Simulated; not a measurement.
**Run report: BH3Cl2O2, geometry relaxation**

BH3Cl2O2, computed with RHF/def2-SVP.

The input holds or restrains some coordinates. It belongs to a series of runs on one base structure; here: pulled along the bonds that form and break, towards end B.

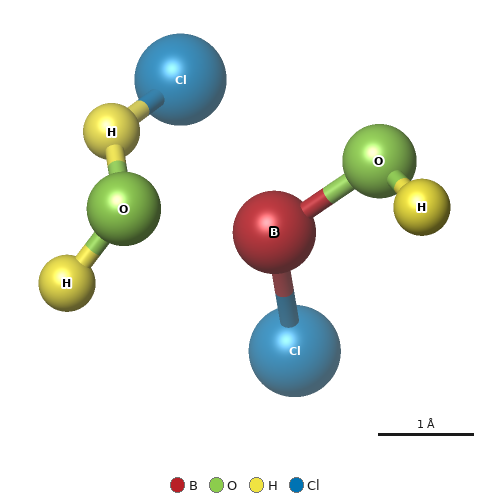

**Figure 1.** The structure as given in the input (ball-and-stick view, seen at a tilt). Bond lengths as drawn: B–Cl 1.86 Å, B–O 1.41 Å, Cl–H 1.36 Å and H–O 1.01 to 1.12 Å.

### Summary

```json
{"quantity": "outcome", "value": "converged under the restraints of the input"}
{"quantity": "total energy", "value": "−29793.1145 eV"}
{"quantity": "mean-field energy", "value": "−29793.1145 eV"}
{"quantity": "largest force (length of the vector) at the end, held atoms and coordinates included", "value": "1.303 eV/Å"}
{"quantity": "hardware", "value": "1 thread of Arm Neoverse V2, 24 GiB of memory available, shared host"}
{"quantity": "wall time", "value": "15 s"}
{"quantity": "peak memory", "value": "0.18 GiB"}
```

### The input
```yaml
crystal:
  periodic: [false, false, false]
  atoms:
    - { symbol: B, position_ang: [0.0, 0.0, 0.0] }
    - { symbol: O, position_ang: [0.0, 0.0, 1.76] }
    - { symbol: H, position_ang: [-0.9095, -0.2814, 2.0971] }
    - { symbol: O, position_ang: [1.2211, 0.0, -0.705] }
    - { symbol: H, position_ang: [1.5209, -0.9519, -0.8599] }
    - { symbol: Cl, position_ang: [-1.6108, 0.0, -0.93] }
    - { symbol: Cl, position_ang: [0.0968, 2.0475, 0.6811] }
    - { symbol: H, position_ang: [0.0529, 1.1186, 1.6763] }
basis:
  gaussian: { orbitals: def2-SVP }
hamiltonian:
  xc: hf
relax:
  f_tol: 0.15
  max_steps: 25
  restrain:
    - { distance: [0, 6], at: 1.86, k: 30.0 }
    - { distance: [7, 1], at: 1.01, k: 30.0 }
    - { distance: [0, 1], at: 2.61, k: 30.0 }
    - { distance: [7, 6], at: 2.57, k: 30.0 }
```

Run as:
```bash
dft run input.yaml --threads 1 --pin off --max-ram 2048MiB --backend cpu --events-out ev --progress --plain --runs-dir out
```

### The program's output
```
The last accepted step is kept in [file] (removed where the run ends without a failure and the disk answers)
Engine: dft, aarch64-unknown-linux-gnu
Functional definition: HF
  exchange = exact_x
  correlation = 0
961 factors; integrals over basis functions are off by at most 3.5e-4 eV
mean field evaluation 1: about -29785.7402 eV, gradient 4.1e1 eV
mean field evaluation 2: about -29785.8845 eV, gradient 4.1e1 eV
mean field evaluation 4: about -29789.4862 eV, gradient 3.1e0 eV
mean field evaluation 8: about -29789.5319 eV, gradient 2.5e-4 eV
mean field -29789.53192834 eV, -1094.7451062965 hartree, gradient 2.3e-5 eV, S^2 0.000000; 0 other end points of the search recorded, 0 dependent functions left out
the calculation of the forces begins
reference -29789.53192834 eV, -1094.7451062965 hartree; 29, 29 occupied and 64, 64 virtual orbitals, 961 factors
relax step   1: F+E_penalty+E_count = -29789.53192834 eV  Δ(F+E_penalty+E_count) = +0.000e0 eV  max|allowed force component| = 5.341e0 eV/Å  E_restraint = 34.26559914 eV  max|allowed force component, restraints' pulls added| = 3.262e1 eV/Å  Δτ_max = 0.0000 Å  (35 SCF iters, accepted)
  distance B 0 - Cl 6 = 2.1600 Å
  distance H 7 - O 1 = 1.1230 Å
  distance B 0 - O 1 = 1.7600 Å
  distance H 7 - Cl 6 = 1.3621 Å
these checks for a lower state are left out or cut short: starts, cluster_reference, orbital_swaps, neighbouring_geometries, increment
961 factors; integrals over basis functions are off by at most 4.9e-4 eV
mean field evaluation 16: about -29790.9313 eV, gradient 1.2e-3 eV
mean field -29790.93132808 eV, -1094.7965332885 hartree, gradient 8.6e-5 eV, S^2 0.000000; 0 other end points of the search recorded, 0 dependent functions left out
the calculation of the forces begins
reference -29790.93132808 eV, -1094.7965332885 hartree; 29, 29 occupied and 64, 64 virtual orbitals, 961 factors
relax step   2: F+E_penalty+E_count = -29790.93132808 eV  Δ(F+E_penalty+E_count) = -1.399e0 eV  max|allowed force component| = 4.042e0 eV/Å  E_restraint = 16.82551797 eV  max|allowed force component, restraints' pulls added| = 2.250e1 eV/Å  Δτ_max = 0.1949 Å  (41 SCF iters, accepted)
  distance B 0 - Cl 6 = 2.0967 Å
  distance H 7 - O 1 = 1.0632 Å
  distance B 0 - O 1 = 2.0191 Å
  distance H 7 - Cl 6 = 1.7252 Å
these checks for a lower state are left out or cut short: starts, cluster_reference, orbital_swaps, neighbouring_geometries, increment
961 factors; integrals over basis functions are off by at most 7.2e-4 eV
mean field -29791.95237293 eV, -1094.8340559947 hartree, gradient 5.5e-5 eV, S^2 0.000000; 0 other end points of the search recorded, 0 dependent functions left out
the calculation of the forces begins
reference -29791.95237293 eV, -1094.8340559947 hartree; 29, 29 occupied and 64, 64 virtual orbitals, 961 factors
relax step   3: F+E_penalty+E_count = -29791.95237293 eV  Δ(F+E_penalty+E_count) = -1.021e0 eV  max|allowed force component| = 4.128e0 eV/Å  E_restraint = 5.93975611 eV  max|allowed force component, restraints' pulls added| = 1.372e1 eV/Å  Δτ_max = 0.1948 Å  (33 SCF iters, accepted)
  distance B 0 - Cl 6 = 2.0022 Å
  distance H 7 - O 1 = 0.9529 Å
  distance B 0 - O 1 = 2.2632 Å
  distance H 7 - Cl 6 = 2.0678 Å
these checks for a lower state are left out or cut short: starts, cluster_reference, orbital_swaps, neighbouring_geometries, increment
961 factors; integrals over basis functions are off by at most 8.5e-4 eV
mean field evaluation 32: about -29792.6687 eV, gradient 1.8e-5 eV
mean field -29792.66868436 eV, -1094.8603799540 hartree, gradient 4.9e-5 eV, S^2 0.000000; 0 other end points of the search recorded, 0 dependent functions left out
the calculation of the forces begins
reference -29792.66868436 eV, -1094.8603799540 hartree; 29, 29 occupied and 64, 64 virtual orbitals, 961 factors
relax step   4: F+E_penalty+E_count = -29792.66868436 eV  Δ(F+E_penalty+E_count) = -7.163e-1 eV  max|allowed force component| = 2.261e0 eV/Å  E_restraint = 0.70738561 eV  max|allowed force component, restraints' pulls added| = 4.855e0 eV/Å  Δτ_max = 0.1948 Å  (31 SCF iters, accepted)
  distance B 0 - Cl 6 = 1.8760 Å
  distance H 7 - O 1 = 0.9431 Å
  distance B 0 - O 1 = 2.5158 Å
  distance H 7 - Cl 6 = 2.3869 Å
these checks for a lower state are left out or cut short: starts, cluster_reference, orbital_swaps, neighbouring_geometries, increment
962 factors; integrals over basis functions are off by at most 7.6e-4 eV
mean field -29792.87070918 eV, -1094.8678042294 hartree, gradient 6.1e-5 eV, S^2 0.000000; 0 other end points of the search recorded, 0 dependent functions left out
the calculation of the forces begins
reference -29792.87070918 eV, -1094.8678042294 hartree; 29, 29 occupied and 64, 64 virtual orbitals, 962 factors
relax step   5: F+E_penalty+E_count = -29792.87070918 eV  Δ(F+E_penalty+E_count) = -2.020e-1 eV  max|allowed force component| = 2.868e0 eV/Å  E_restraint = 0.01939305 eV  max|allowed force component, restraints' pulls added| = 2.753e0 eV/Å  Δτ_max = 0.1945 Å  (32 SCF iters, accepted)
  distance B 0 - Cl 6 = 1.8276 Å
  distance H 7 - O 1 = 1.0056 Å
  distance B 0 - O 1 = 2.6248 Å
  distance H 7 - Cl 6 = 2.5711 Å
these checks for a lower state are left out or cut short: starts, cluster_reference, orbital_swaps, neighbouring_geometries, increment
961 factors; integrals over basis functions are off by at most 8.4e-4 eV
mean field -29793.06095032 eV, -1094.8747954622 hartree, gradient 6.3e-5 eV, S^2 0.000000; 0 other end points of the search recorded, 0 dependent functions left out
the calculation of the forces begins
reference -29793.06095032 eV, -1094.8747954622 hartree; 29, 29 occupied and 64, 64 virtual orbitals, 961 factors
relax step   6: F+E_penalty+E_count = -29793.06095032 eV  Δ(F+E_penalty+E_count) = -1.902e-1 eV  max|allowed force component| = 1.690e0 eV/Å  E_restraint = 0.03047270 eV  max|allowed force component, restraints' pulls added| = 9.740e-1 eV/Å  Δτ_max = 0.2000 Å  (32 SCF iters, accepted)
  distance B 0 - Cl 6 = 1.8303 Å
  distance H 7 - O 1 = 0.9776 Å
  distance B 0 - O 1 = 2.6188 Å
  distance H 7 - Cl 6 = 2.5748 Å
these checks for a lower state are left out or cut short: starts, cluster_reference, orbital_swaps, neighbouring_geometries, increment
962 factors; integrals over basis functions are off by at most 8.0e-4 eV
mean field -29793.08901640 eV, -1094.8758268718 hartree, gradient 6.2e-5 eV, S^2 0.000000; 0 other end points of the search recorded, 0 dependent functions left out
the calculation of the forces begins
reference -29793.08901640 eV, -1094.8758268718 hartree; 29, 29 occupied and 64, 64 virtual orbitals, 962 factors
relax step   7: F+E_penalty+E_count = -29793.08901640 eV  Δ(F+E_penalty+E_count) = -2.807e-2 eV  max|allowed force component| = 1.353e0 eV/Å  E_restraint = 0.03809804 eV  max|allowed force component, restraints' pulls added| = 3.895e-1 eV/Å  Δτ_max = 0.2000 Å  (33 SCF iters, accepted)
  distance B 0 - Cl 6 = 1.8296 Å
  distance H 7 - O 1 = 0.9704 Å
  distance B 0 - O 1 = 2.6122 Å
  distance H 7 - Cl 6 = 2.5768 Å
these checks for a lower state are left out or cut short: starts, cluster_reference, orbital_swaps, neighbouring_geometries, increment
962 factors; integrals over basis functions are off by at most 8.0e-4 eV
mean field -29793.11448388 eV, -1094.8767627842 hartree, gradient 6.4e-5 eV, S^2 0.000000; 0 other end points of the search recorded, 0 dependent functions left out
the calculation of the forces begins
reference -29793.11448388 eV, -1094.8767627842 hartree; 29, 29 occupied and 64, 64 virtual orbitals, 962 factors
relax step   8: F+E_penalty+E_count = -29793.11448388 eV  Δ(F+E_penalty+E_count) = -2.547e-2 eV  max|allowed force component| = 1.297e0 eV/Å  E_restraint = 0.04029729 eV  max|allowed force component, restraints' pulls added| = 9.353e-2 eV/Å  Δτ_max = 0.1426 Å  (32 SCF iters, accepted)
  distance B 0 - Cl 6 = 1.8283 Å
  distance H 7 - O 1 = 0.9693 Å
  distance B 0 - O 1 = 2.6115 Å
  distance H 7 - Cl 6 = 2.5747 Å
962 factors; integrals over basis functions are off by at most 8.0e-4 eV
mean field evaluation 64: about -29793.1126 eV, gradient 8.6e-1 eV
```

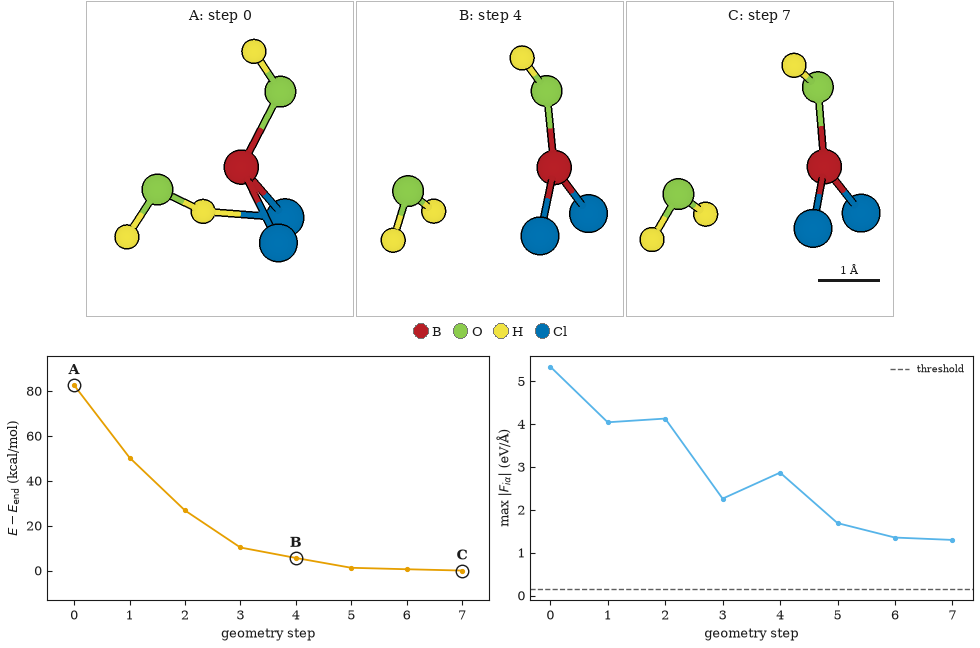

**Figure 2.** Frames of the restrained relaxation (ball-and-stick view, seen at a tilt) above the curves, on which the letters mark them (the first geometry is step 0 here and step 1 in the log).

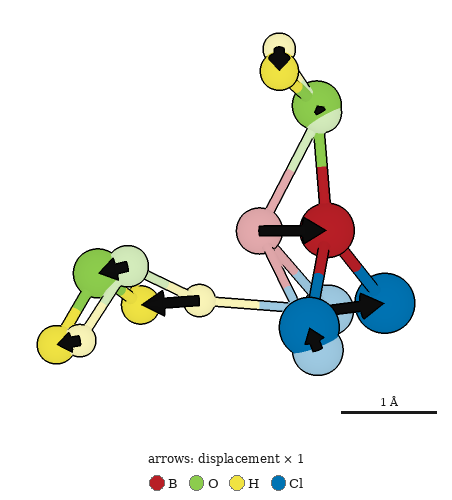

**Figure 3.** Start (faint) and end (solid) with the displacements as black arrows, at true length (ball-and-stick view, seen at a tilt). The two geometries are laid on each other by the best rigid fit. The largest move after the best rigid fit is that of B1, 0.73 Å. By element the largest moves are B 0.73 Å, H 0.63 Å, Cl 0.62 Å, O 0.33 Å. Among the contacts that change: Cl7–H8 1.362 → 2.575 Å, B1–Cl7 2.160 → 1.828 Å, O2–H8 1.123 → 0.969 Å, B1–O4 1.410 → 1.320 Å. Bonds break: Cl7–H8 (1.36 → 2.57 Å). Among the angles that change: O4–B1–Cl7 96.8° → 117.9°, Cl6–B1–Cl7 101.3° → 118.6°, B1–O4–H5 109.5° → 115.9°. After 7 geometry steps the energy has fallen by 82.6 kcal/mol. The largest force component goes from 5.3 to 1.3 eV/Å. (Atoms are counted from 1 in the order of the input.)

```
mean field -29793.11448388 eV, -1094.8767627842 hartree, gradient 6.4e-5 eV, S^2 0.000000; 1 other end points of the search recorded, 0 dependent functions left out
the calculation of the forces begins
reference -29793.11448388 eV, -1094.8767627842 hartree; 29, 29 occupied and 64, 64 virtual orbitals, 962 factors
Total energy: -29793.11448388 eV, -1094.8767627842 hartree
Atom 0 at     0.124616     0.543498    -0.468403 Å, force    -0.041345     0.961833     0.227623 eV/Å
Atom 1 at    -0.069157    -0.134703     2.046085 Å, force     0.061074     1.180115     0.273594 eV/Å
Atom 2 at    -0.936749    -0.378811     2.335107 Å, force     0.013383     0.012052    -0.004701 eV/Å
Atom 3 at     1.287304    -0.043124    -0.683523 Å, force     0.082552     0.023543     0.093526 eV/Å
Atom 4 at     1.252502    -0.962668    -0.897174 Å, force    -0.024429    -0.040492    -0.066280 eV/Å
Atom 5 at    -1.423014    -0.188477    -0.932177 Å, force     0.000048     0.002688     0.014195 eV/Å
Atom 6 at     0.134962     2.280227     0.102776 Å, force    -0.014898    -0.842407    -0.450322 eV/Å
Atom 7 at     0.000936     0.816859     2.216909 Å, force    -0.076384    -1.297333    -0.087637 eV/Å
Dipole moment:    -0.178581    -0.308262     0.167559 e Å
```

### Trajectory as extended XYZ (Å, eV, eV/Å), 8 frames, from step=1 to step=8
```
8
Properties=species:S:1:pos:R:3:forces:R:3 step=1 energy=-29789.53193
B     0.0000    0.0000    0.0000    1.0748   3.6797   0.2224
O     0.0000    0.0000    1.7600   -3.1699  -5.3407  -0.9821
H    -0.9095   -0.2814    2.0971    2.6613   0.6203  -0.7915
O     1.2211    0.0000   -0.7050   -1.4011  -4.6252   1.4920
H     1.5209   -0.9519   -0.8599   -0.6661   2.8025   0.2050
Cl   -1.6108    0.0000   -0.9300    1.2720  -1.1395   1.2829
Cl    0.0968    2.0475    0.6811    0.1980   5.1852  -3.3026
H     0.0529    1.1186    1.6763    0.0310  -1.1823   1.8739
8
Properties=species:S:1:pos:R:3:forces:R:3 step=2 energy=-29790.93133
B     0.0069    0.1237   -0.1090    1.1530   4.0420  -0.5154
O    -0.0060   -0.0520    1.9023   -0.7044   1.0005  -1.7806
H    -0.9139   -0.2886    2.1056    0.5893   0.2580   0.2225
O     1.2323   -0.0241   -0.7106   -1.2976  -2.7284   1.2683
H     1.5123   -0.9445   -0.8567   -0.3970   1.3095   0.0004
Cl   -1.6110   -0.0145   -0.9288    0.9705  -1.0604   0.9998
Cl    0.1008    2.1268    0.5031   -0.0920   0.2148  -1.1721
H     0.0500    1.0061    1.8137   -0.2218  -3.0360   0.9772
8
Properties=species:S:1:pos:R:3:forces:R:3 step=3 energy=-29791.95237
B     0.0198    0.2451   -0.2292    0.5347   4.1284  -0.6553
O    -0.0048   -0.0663    2.0123   -0.0367  -0.6836  -0.8022
H    -0.9177   -0.2860    2.1132   -0.2075   0.0297   0.3701
O     1.2301   -0.0406   -0.7052   -0.3677  -1.5446   0.6992
H     1.5061   -0.9398   -0.8560   -0.3448   0.3296  -0.1061
Cl   -1.6054   -0.0264   -0.9222    0.5774  -1.0352   0.6223
Cl    0.1004    2.1626    0.3412   -0.1397  -1.0954  -0.6673
H     0.0429    0.8843    1.9655   -0.0157  -0.1290   0.5393
8
Properties=species:S:1:pos:R:3:forces:R:3 step=4 energy=-29792.66868
B     0.0282    0.3940   -0.3545    1.1005   2.2606  -0.7455
O    -0.0079   -0.1204    2.1079   -0.0752  -0.3466  -0.3329
H    -0.9340   -0.2968    2.1243   -0.2616  -0.1579   0.2347
O     1.2417   -0.0544   -0.6977   -0.8107  -0.0547   0.5858
H     1.4917   -0.9477   -0.8591   -0.4680  -0.2330  -0.0976
Cl   -1.5983   -0.0536   -0.9115    0.4332  -0.7619   0.3257
Cl    0.1007    2.1912    0.1784   -0.0874  -0.9620  -0.2229
H     0.0493    0.8206    2.1318    0.1692   0.2556   0.2527
8
Properties=species:S:1:pos:R:3:forces:R:3 step=5 energy=-29792.87071
B     0.0908    0.5141   -0.4941   -2.4822   1.7418   0.9828
O    -0.0276   -0.1620    2.0394   -0.3353   2.7655   0.9243
H    -0.9629   -0.3060    2.1553    0.3699  -0.1208  -0.0250
O     1.2202   -0.0444   -0.6652    2.6371  -1.4250  -0.6199
H     1.3998   -0.9592   -0.8473   -0.5670   0.3758   0.0222
Cl   -1.5346   -0.1543   -0.8656    0.5228  -0.0502  -0.0967
Cl    0.1163    2.2326    0.1272   -0.0553  -0.4194  -0.5564
H     0.0694    0.8121    2.2697   -0.0901  -2.8678  -0.6312
8
Properties=species:S:1:pos:R:3:forces:R:3 step=6 energy=-29793.06095
B     0.1162    0.5475   -0.4547   -0.8782   0.9606   0.2021
O    -0.0676   -0.1808    2.0540   -0.1624   1.6720   0.3037
H    -0.9538   -0.3628    2.3469    0.2513   0.0075  -0.0970
O     1.2614   -0.0536   -0.6175    0.9740  -0.3354  -0.2786
H     1.3231   -0.9504   -0.9204   -0.3540   0.2489   0.1657
Cl   -1.4622   -0.1592   -0.8914    0.2326   0.0307  -0.0382
Cl    0.1307    2.3034    0.0617    0.0272  -0.8944  -0.3027
H     0.0236    0.7887    2.1410   -0.0904  -1.6899   0.0451
8
Properties=species:S:1:pos:R:3:forces:R:3 step=7 energy=-29793.08902
B     0.1697    0.5254   -0.4540   -0.1249   1.2723   0.2726
O    -0.0671   -0.0772    2.0767   -0.2373   1.1642   0.3566
H    -0.8961   -0.4288    2.3753    0.1309   0.0489  -0.0526
O     1.3202   -0.0800   -0.6846   -0.1509  -0.0875  -0.0174
H     1.1803   -0.9547   -1.0199    0.3002  -0.0527   0.0281
Cl   -1.3729   -0.1928   -0.9436   -0.1581  -0.0993  -0.0075
Cl    0.1482    2.2663    0.1083    0.1493  -0.8933  -0.4304
H    -0.1110    0.8745    2.2614    0.0909  -1.3526  -0.1495
8
Properties=species:S:1:pos:R:3:forces:R:3 step=8 energy=-29793.11448
B     0.1246    0.5435   -0.4684   -0.0413   0.9618   0.2276
O    -0.0692   -0.1347    2.0461    0.0611   1.1801   0.2736
H    -0.9367   -0.3788    2.3351    0.0134   0.0121  -0.0047
O     1.2873   -0.0431   -0.6835    0.0826   0.0235   0.0935
H     1.2525   -0.9627   -0.8972   -0.0244  -0.0405  -0.0663
Cl   -1.4230   -0.1885   -0.9322    0.0000   0.0027   0.0142
Cl    0.1350    2.2802    0.1028   -0.0149  -0.8424  -0.4503
H     0.0009    0.8169    2.2169   -0.0764  -1.2973  -0.0876
```
